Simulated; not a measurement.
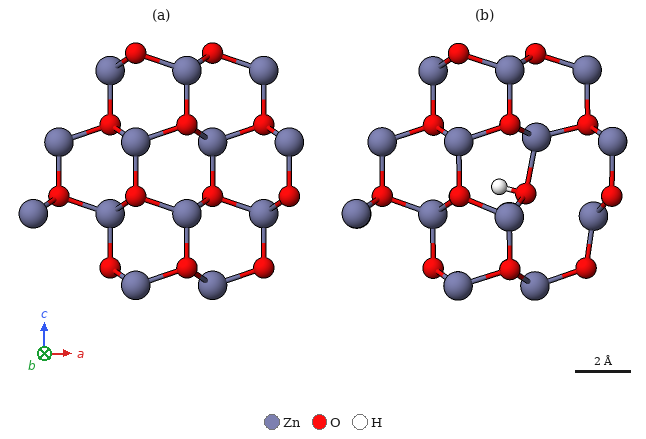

Left: perfect ZnO. Right: the same region with one point defect, after relaxing the atoms in a supercell of 96 sites. The picture is a ball-and-stick view of the atoms within 5.4 Å of one point, in a slice 3.4 Å thick across the line of sight, seen along the b axis.

Method: DFT, PBEsol, PAW, plane waves. Settings: plane-wave cutoff 420 eV; k-point mesh 1 × 1 × 1; mesh shifted by (0.25, 0.25, 0.25); no spin polarisation. Fermi-Dirac smearing of 0.01 eV. A uniform background neutralises the charged cell. The axes drawn are those of the host's conventional cell.

Question: What kind of defect was made?

Answer: An extra hydrogen atom is put between the host's atoms (an interstitial).

The charge state of the cell is +1.

Question: What does the relaxation do around it?

Answer: The H atom starts with 6 Zn at 2.11 to 2.48 Å, 6 O at 2.11 to 2.47 Å around its place and ends with 1 O at 0.99 Å. Of the host's atoms, an oxygen atom moves furthest from its site, by 0.37 Å. The H atom itself moves 0.83 Å from where it was put.

Limits of the set-up: the cell is charged, on a uniform background, and energies carry no finite-size correction.

Time and hardware: the run behind this (97 atoms in its input, 3 SCF iterations) took 21 s of wall time on one NVIDIA GB300 GPU, with 8 threads of Arm Neoverse V2. Launch command: `dft run in.yaml --threads 8 --pin off --max-ram 118750MiB --runs-dir r --events-out ev --progress --plain --backend cuda --devices 0,`. The machine was shared, and the program was a development build.
